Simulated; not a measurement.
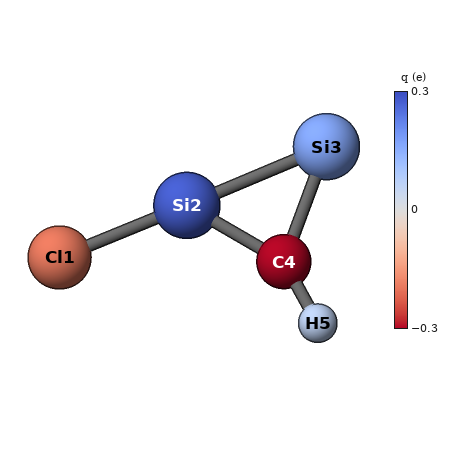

Atoms are coloured by their Mulliken charges. The computed structure is the end point of a PBE-D4/def2-SVP optimisation. No frequency run is at hand to confirm it as a minimum. Level of theory: RKS PBE-D4/def2-SVP.

### Which atom carries the highest charge (most positive or least negative)?

Si2 (0.27 e).

### And the lowest?

C4 (−0.30 e).

List the Mulliken charges.

| atom | value (e) |
| --- | --- |
| Cl1 | −0.19 |
| Si2 | 0.27 |
| Si3 | 0.16 |
| C4 | −0.30 |
| H5 | 0.06 |

Mulliken values depend strongly on the basis set and can even reverse the polarity of a bond.

Timing: the run behind this (5 atoms in its input) took 6 s (wall time) on 2 threads of Arm Neoverse V1. The host was shared, so the time is rough. The program was a development build.
